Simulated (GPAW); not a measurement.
**STM contrast on a 8-layer slab of Mo(100)**

Aim: Tersoff-Hamann images of a 8-layer slab of Mo(100) at several biases.

Program: GPAW 26.7.0. Level of theory: GPAW, PAW setups; slab in vacuum, relaxation, in the first sound run; inputs show where later runs differ. Results are calculated unless marked as measured.

### 1. The starting structure

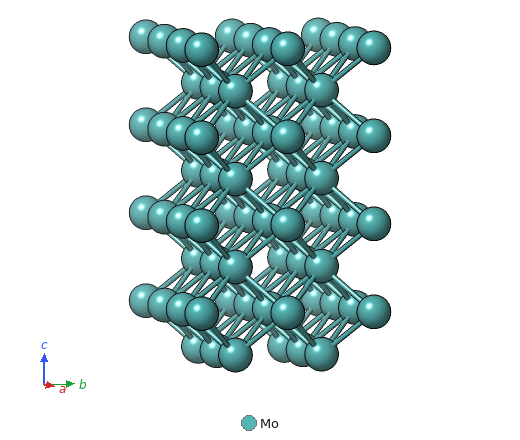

The starting structure, seen from the side, with the c axis up (molybdenum teal). 3×2×1 cells are drawn. Some periodic images of atoms are drawn too.

The cell holds 8 atoms: 8 Mo. Its edges and angles: a = 3.150 Å, b = 3.150 Å, c = 25.025 Å, α = 90.0°, β = 90.0°, γ = 90.0°. Vacuum lies along c.

### 2. Relaxing the atoms

The atoms are relaxed first, since the surface dipole, and with it the work function, follows the positions of the outer layers. The lowest 4 atoms are held at bulk positions and keep their forces.

run.py

```python
import json
import numpy as np
from ase import Atoms
from ase.constraints import FixAtoms
from ase.optimize import BFGS
from gpaw import GPAW, PW

slab = Atoms(
    ['Mo', 'Mo', 'Mo', 'Mo', 'Mo', 'Mo', 'Mo', 'Mo'],
    positions=[
        [1.57500, 1.57500, 7.00000],
        [0.00000, 0.00000, 8.57500],
        [1.57500, 1.57500, 10.15000],
        [0.00000, 0.00000, 11.72500],
        [1.57500, 1.57500, 13.30000],
        [0.00000, 0.00000, 14.87500],
        [1.57500, 1.57500, 16.45000],
        [0.00000, 0.00000, 18.02500]],
    cell=[[3.15, 0.0, 0.0], [0.0, 3.15, 0.0], [0.0, 0.0, 25.025]],
    pbc=[True, True, False])

slab.calc = GPAW(mode=PW(400), xc='PBE', kpts={'size': (10, 10, 1), 'gamma': True},
                 occupations={'name': 'fermi-dirac', 'width': 0.1}, nbands='160%',
                 convergence={'density': 1e-05}, maxiter=200,
                 poissonsolver={'dipolelayer': 'xy'},
                 symmetry={'tolerance': 1e-3, 'extra_ids': [1, 1, 1, 1, 0, 0, 0, 0]}, txt='slab.txt')
result = {}
slab.set_constraint(FixAtoms([0, 1, 2, 3]))
path = []
opt = BFGS(slab, maxstep=0.2)
opt.attach(lambda: path.append((slab.get_potential_energy(), slab.positions.tolist(), slab.get_forces().tolist())))
result['relaxed'] = bool(opt.run(fmax=0.03, steps=40))
result['path'] = path
energy = slab.get_potential_energy()
fermi = slab.calc.get_fermi_level()
v = slab.calc.get_electrostatic_potential().mean((0, 1)) - fermi
n = slab.calc.get_pseudo_density().mean((0, 1))
L = slab.cell[2, 2]
z = np.arange(len(v)) * L / len(v)
low, high = slab.positions[:, 2].min(), slab.positions[:, 2].max()
below, above = np.interp([low - 4.8, high + 4.8], z, v)
slopes = [np.interp(x, z, np.gradient(v, z)) for x in (low - 4.8, high + 4.8)]
eps = np.array([[slab.calc.get_eigenvalues(k, s) for k in range(len(slab.calc.get_ibz_k_points()))]
                for s in range(slab.calc.get_number_of_spins())]) - fermi
top, bottom = eps[eps < 0].max(), eps[eps > 0].min()
dipole = slab.get_dipole_moment()[2]
print(f'energy {energy:.4f} eV, Fermi level {fermi:.4f} eV, dipole {dipole:.5f} e A')
print(f'potential 4.8 A off the faces, from the Fermi level: lower {below:.4f} eV, upper {above:.4f} eV')
print(f'slope of the potential there: lower {slopes[0]:.5f}, upper {slopes[1]:.5f} eV/A')
print(f'nearest levels on the mesh: {top:.4f} and {bottom:.4f} eV')
print('magnetic moment', round(slab.get_magnetic_moment(), 3))
result.update(energy=energy, fermi=fermi, dipole=dipole, below=below, above=above, slopes=slopes, edges=[top, bottom],
              z=z.tolist(), v=v.tolist(), n=n.tolist(), positions=slab.positions.tolist(),
              forces=slab.get_forces(apply_constraint=False).tolist(), moments=slab.get_magnetic_moments().tolist())
json.dump(result, open('result.json', 'w'))
```

Run with:

```bash
$ OMP_NUM_THREADS=1 OPENBLAS_NUM_THREADS=1 python run.py
```

Log:

```text
Step          Energy          fmax
BFGS:    0      -85.739625        1.391378
BFGS:    1      -85.789780        1.166172
BFGS:    2      -85.872991        0.554752
BFGS:    3      -85.881963        0.228183
BFGS:    4      -85.883151        0.182058
BFGS:    5      -85.885081        0.061662
BFGS:    6      -85.885161        0.031099
BFGS:    7      -85.885198        0.028374
energy -85.7546 eV, Fermi level 4.9038 eV, dipole 0.00316 e A
potential 4.8 A off the faces, from the Fermi level: lower 3.9019 eV, upper 3.8482 eV
slope of the potential there: lower -0.00263, upper 0.00247 eV/A
nearest levels on the mesh: -0.0071 and 0.0061 eV
magnetic moment 0.0
```

Run time: 35 min. Hardware: 1 thread of Arm Neoverse V2, shared host; peak memory 0.37 GiB.

Step by step:

| step | energy less that of the first step (eV) | largest force (eV/Å) |
| --- | --- | --- |
| 1 | 0.0000 | 1.3914 |
| 2 | -0.0512 | 1.1662 |
| 3 | -0.1385 | 0.5548 |
| 4 | -0.1468 | 0.2282 |
| 5 | -0.1482 | 0.1821 |
| 6 | -0.1507 | 0.0617 |
| 7 | -0.1507 | 0.0311 |
| 8 | -0.1507 | 0.0284 |

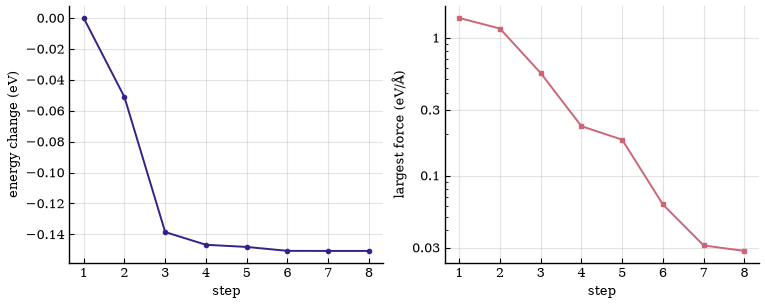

Energy and largest force along the relaxation.

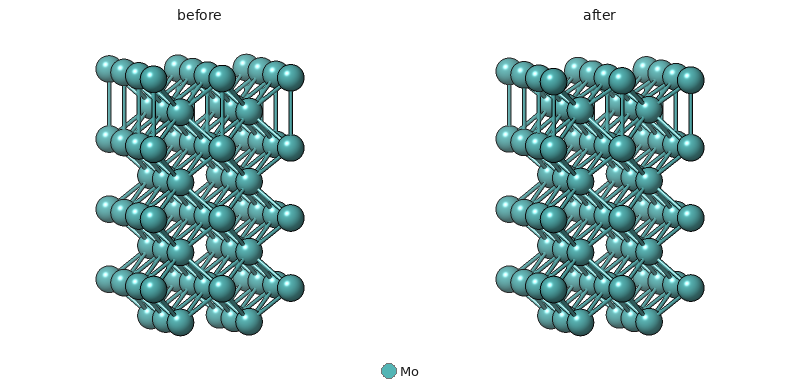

Before and after, at one scale.

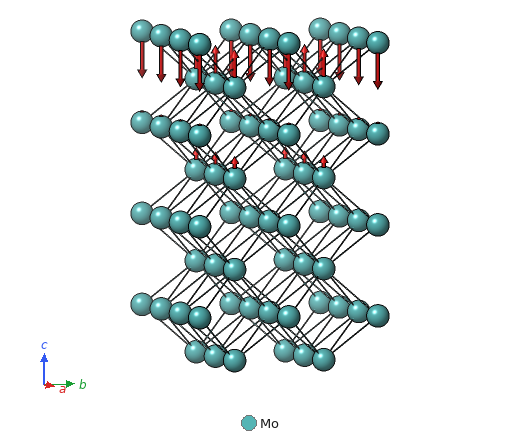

Displacements in the relaxation, exaggerated; the longest in the cell stands for 0.11 Å. 3×2×1 cells are drawn. Some periodic images of atoms are drawn too.

The atoms that moved most (Å):

| atom | dx | dy | dz | length |
| --- | --- | --- | --- | --- |
| Mo8 | 0.000 | 0.000 | -0.107 | 0.107 |
| Mo7 | 0.000 | 0.000 | 0.082 | 0.082 |
| Mo5 | 0.000 | 0.000 | 0.037 | 0.037 |
| Mo6 | 0.000 | 0.000 | 0.008 | 0.008 |

Final coordinates:

```
Mo
1.0
     3.15000    0.00000    0.00000
     0.00000    3.15000    0.00000
     0.00000    0.00000   25.02500
Mo
8
Cartesian
  1.5750 1.5750 7.0000
  0.0000 0.0000 8.5750
  1.5750 1.5750 10.1500
  0.0000 0.0000 11.7250
  1.5750 1.5750 13.3371
  0.0000 0.0000 14.8831
  1.5750 1.5750 16.5318
  0.0000 0.0000 17.9180
```

This step gave:

```yaml
dipole_along_the_normal: 0.003159 e·Å
levels_nearest_the_fermi_level_on_the_mesh: -0.007133, 0.006125 eV from the Fermi level
upper_work_function: 3.848 eV
lower_work_function: 3.902 eV
```

The electrostatic potential energy of an electron (without an applied field's), less the Fermi level, planar mean oscillates, so the rows of the table below give means over windows of 1.56 Å about each position, cut where the curve ends. Its maxima inside the range that stand out by 2 % of the span (Å: eV): 7.8: -7.36, 9.4: -7.90, 10.9: -7.76, 12.5: -7.22, 14.1: -8.23, 15.7: -6.82, 17.2: -10.7. Its minima: 7.0: -19.0, 8.6: -19.6, 10.1: -19.7, 11.7: -19.5, 13.3: -19.6, 14.9: -19.6, 16.6: -19.8, 17.9: -19.3.

Table of electrostatic potential energy of an electron (without an applied field's), less the Fermi level, planar mean by z; means over each step:

| z (Å) | electrostatic potential energy of an electron (without an applied field's), less the Fermi level, planar mean (eV) |
| --- | --- |
| 0.78 | 3.90 |
| 2.34 | 3.90 |
| 3.90 | 3.83 |
| 5.46 | 1.92 |
| 7.02 | -12.3 |
| 8.58 | -13.4 |
| 10.14 | -13.5 |
| 11.70 | -13.4 |
| 13.26 | -13.4 |
| 14.82 | -13.4 |
| 16.38 | -13.6 |
| 17.94 | -13.0 |
| 19.50 | 2.10 |
| 21.06 | 3.79 |
| 22.62 | 3.85 |
| 24.18 | 3.85 |

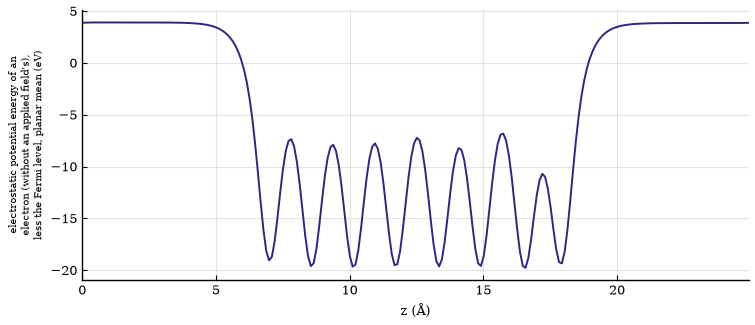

Electrostatic potential energy of an electron (without an applied field's), less the Fermi level, planar mean, plotted against z.

The pseudo valence density, planar mean oscillates, so the rows of the table below give means over windows of 2.5 Å about each position, cut where the curve ends. Its maxima inside the range that stand out by 2 % of the span (Å: e/Å³): 7.1: 1.39, 8.6: 1.45, 10.2: 1.43, 11.7: 1.45, 13.3: 1.46, 14.8: 1.43, 16.5: 1.45, 17.9: 1.46. Its minima: 7.7: 0.500, 9.4: 0.482, 10.8: 0.500, 12.5: 0.460, 14.2: 0.511, 15.6: 0.442, 17.3: 0.640.

Table of pseudo valence density, planar mean by z; means over each step:

| z (Å) | pseudo valence density, planar mean (e/Å³) |
| --- | --- |
| 0.0 | 1.5e-6 |
| 2.5 | 1.6e-4 |
| 5.0 | 0.0392 |
| 7.5 | 0.903 |
| 10.0 | 0.822 |
| 12.5 | 0.969 |
| 15.0 | 0.794 |
| 17.5 | 0.956 |
| 20.0 | 0.0319 |
| 22.5 | 1.2e-4 |

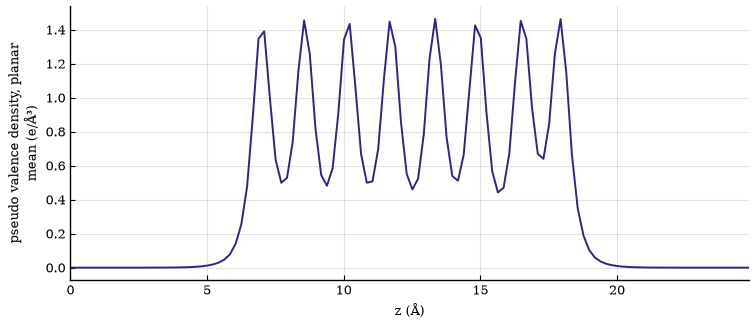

Pseudo valence density, planar mean against z.

The relaxation lowered the energy of the cell by 0.151 eV (energies extrapolated to zero smearing; the optimiser's log prints free energies). The largest force left on a free atom is 0.028 eV/Å.

### 3. The slab's potential

The work function is the vacuum plateau of the electrostatic potential less the Fermi level; a dipole layer lets the two faces have plateaus of their own.

This step: GPAW, PAW setups; slab in vacuum (GPAW 26.7.0).

Edit run.py of step 2 so:

```diff
@@ -3,4 +3,3 @@
 from ase import Atoms
-from ase.constraints import FixAtoms
-from ase.optimize import BFGS
+from ase.dft.stm import STM
 from gpaw import GPAW, PW
@@ -14,6 +13,6 @@
         [0.00000, 0.00000, 11.72500],
-        [1.57500, 1.57500, 13.30000],
-        [0.00000, 0.00000, 14.87500],
-        [1.57500, 1.57500, 16.45000],
-        [0.00000, 0.00000, 18.02500]],
+        [1.57500, 1.57500, 13.33707],
+        [0.00000, -0.00000, 14.88307],
+        [1.57500, 1.57500, 16.53178],
+        [0.00000, 0.00000, 17.91796]],
     cell=[[3.15, 0.0, 0.0], [0.0, 3.15, 0.0], [0.0, 0.0, 25.025]],
@@ -25,10 +24,4 @@
                  poissonsolver={'dipolelayer': 'xy'},
-                 symmetry={'tolerance': 1e-3, 'extra_ids': [1, 1, 1, 1, 0, 0, 0, 0]}, txt='slab.txt')
+                 symmetry={'tolerance': 1e-3}, txt='slab.txt')
 result = {}
-slab.set_constraint(FixAtoms([0, 1, 2, 3]))
-path = []
-opt = BFGS(slab, maxstep=0.2)
-opt.attach(lambda: path.append((slab.get_potential_energy(), slab.positions.tolist(), slab.get_forces().tolist())))
-result['relaxed'] = bool(opt.run(fmax=0.03, steps=40))
-result['path'] = path
 energy = slab.get_potential_energy()
@@ -54,2 +47,16 @@
               forces=slab.get_forces(apply_constraint=False).tolist(), moments=slab.get_magnetic_moments().tolist())
+
+# Images need the states of the whole zone, up to time reversal
+slab.calc = slab.calc.fixed_density(symmetry={'point_group': False}, txt='states.txt',
+                                    convergence={'bands': 'CBM+1.8'})
+stm = STM(slab)
+result['stm'] = []
+for bias in [-2.0, -1.0, 1.5]:
+    height = high + 3.5
+    current = stm.get_averaged_current(bias, height)
+    x, y, h = stm.scan(bias, current)
+    i, f = divmod(height / L * stm.ldos.shape[2], 1)
+    I = abs((1 - f) * stm.ldos[:, :, int(i)] + f * stm.ldos[:, :, int(i) + 1])
+    print(f'bias {bias} V: mean current at 3.5 A {current:.4e}, corrugation {np.ptp(h):.4f} A')
+    result['stm'].append(dict(bias=bias, current=current, h=(h - high).tolist(), I=I.tolist()))
 json.dump(result, open('result.json', 'w'))
```

Log:

```text
energy -85.7546 eV, Fermi level 4.9038 eV, dipole 0.00293 e A
potential 4.8 A off the faces, from the Fermi level: lower 3.9016 eV, upper 3.8482 eV
slope of the potential there: lower -0.00250, upper 0.00239 eV/A
nearest levels on the mesh: -0.0072 and 0.0061 eV
magnetic moment 0.0
bias -2.0 V: mean current at 3.5 A 2.0784e-04, corrugation 0.0124 A
bias -1.0 V: mean current at 3.5 A 1.7171e-04, corrugation 0.0206 A
bias 1.5 V: mean current at 3.5 A 7.3921e-04, corrugation 0.1663 A
```

Run time: 13 min. Hardware: 1 thread; peak memory 0.82 GiB.

Numbers from this step:

- dipole along the normal: 0.002928 e·Å
- levels nearest the Fermi level on the mesh: -0.007162, 0.006114 eV from the Fermi level
- corrugation -2: 0.01238 Å
- corrugation -1: 0.02061 Å
- corrugation 1.5: 0.1663 Å

The electrostatic potential energy of an electron (without an applied field's), less the Fermi level, planar mean oscillates, so the rows of the table below give means over windows of 1.56 Å about each position, cut where the curve ends. Its maxima inside the range that stand out by 2 % of the span (Å: eV): 7.8: -7.36, 9.4: -7.90, 10.9: -7.76, 12.5: -7.22, 14.1: -8.23, 15.7: -6.82, 17.2: -10.7. Its minima: 7.0: -19.0, 8.6: -19.6, 10.1: -19.7, 11.7: -19.5, 13.3: -19.6, 14.9: -19.6, 16.6: -19.8, 17.9: -19.3.

Table of electrostatic potential energy of an electron (without an applied field's), less the Fermi level, planar mean by z; means over each step:

(Unchanged from step 2.)

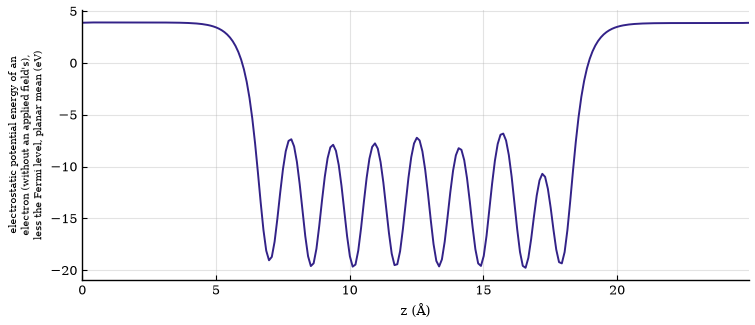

Electrostatic potential energy of an electron (without an applied field's), less the Fermi level, planar mean against z.

The pseudo valence density, planar mean oscillates, so the rows of the table below give means over windows of 2 Å about each position, cut where the curve ends. Its maxima inside the range that stand out by 2 % of the span (Å: e/Å³): 7.1: 1.39, 8.6: 1.45, 10.2: 1.43, 11.7: 1.45, 13.3: 1.46, 14.8: 1.43, 16.5: 1.45, 17.9: 1.46. Its minima: 7.7: 0.500, 9.4: 0.482, 10.8: 0.500, 12.5: 0.460, 14.2: 0.511, 15.6: 0.442, 17.3: 0.640.

Pseudo valence density, planar mean against z; means over each step:

| z (Å) | pseudo valence density, planar mean (e/Å³) |
| --- | --- |
| 2 | 3.9e-5 |
| 4 | 0.00280 |
| 6 | 0.354 |
| 8 | 0.946 |
| 10 | 0.829 |
| 12 | 0.840 |
| 14 | 0.987 |
| 16 | 0.898 |
| 18 | 0.766 |
| 20 | 0.0208 |
| 22 | 2.6e-4 |
| 24 | 3.9e-6 |

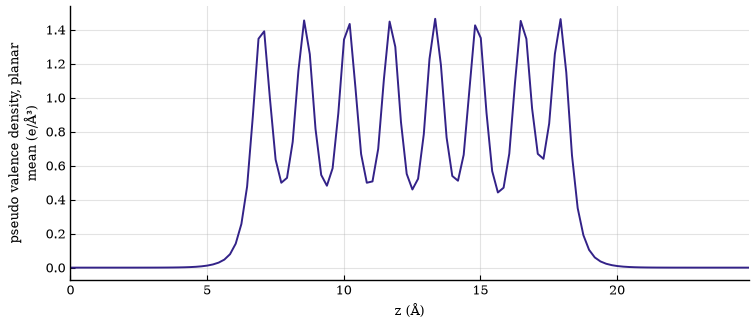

Pseudo valence density, planar mean, plotted against z.

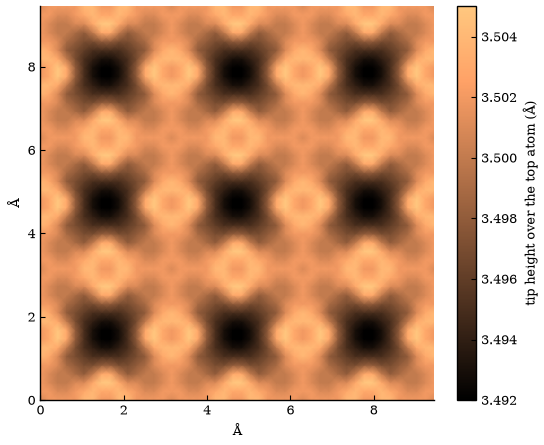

Tip height over the top atom over a1 and a2. Sample bias -2 V, constant current at the mean current 3.5 Å over the top atom. The cell is repeated, with its origin at the lower left corner.

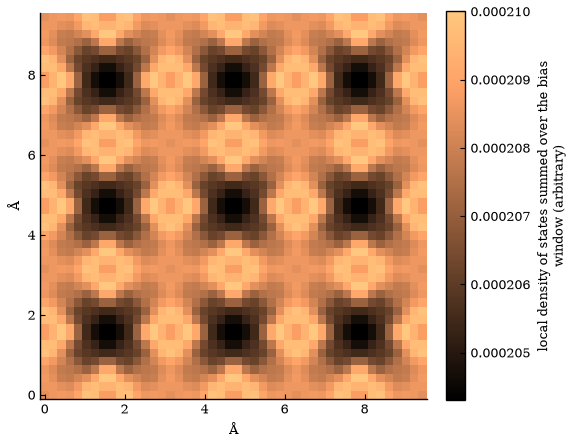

Local density of states summed over the bias window over a1 and a2. Sample bias -2 V, constant height 3.5 Å over the top atom. The cell is repeated, with its origin at the lower left corner.

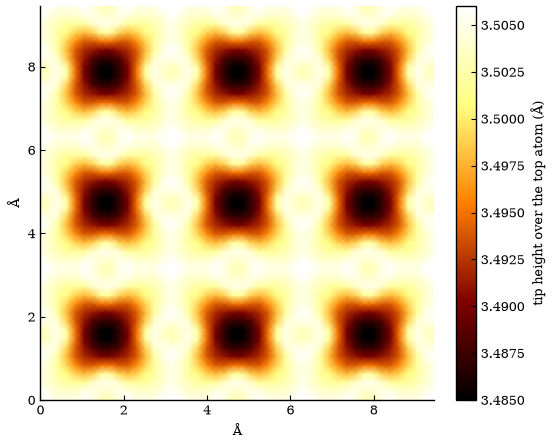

Tip height over the top atom over a1 and a2. Sample bias -1 V, constant current at the mean current 3.5 Å over the top atom. The cell is repeated, with its origin at the lower left corner.

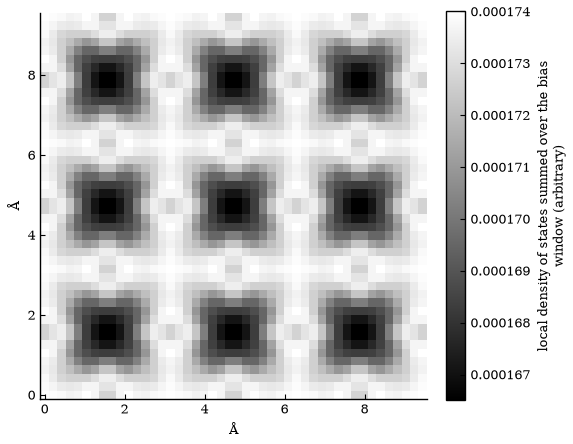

Local density of states summed over the bias window over a1 and a2. Sample bias -1 V, constant height 3.5 Å over the top atom. The cell is repeated, with its origin at the lower left corner.

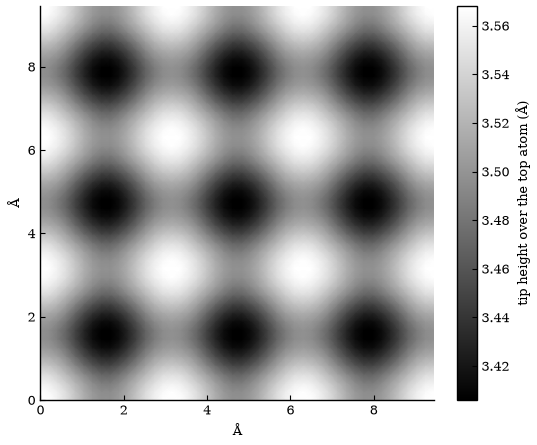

Tip height over the top atom over a1 and a2. Sample bias 1.5 V, constant current at the mean current 3.5 Å over the top atom. The cell is repeated, with its origin at the lower left corner.

[end of part 1 of 2]

[Logs are printed without paths, hosts, clocks, repeated set-up lines and the standing remarks that a program may print on its own settings, such as how far it seeks lower states.]

[Hosts, paths, dates, database ids (printed as entryN), source tags and the programs' standing remarks are cut or masked in the printed files.]
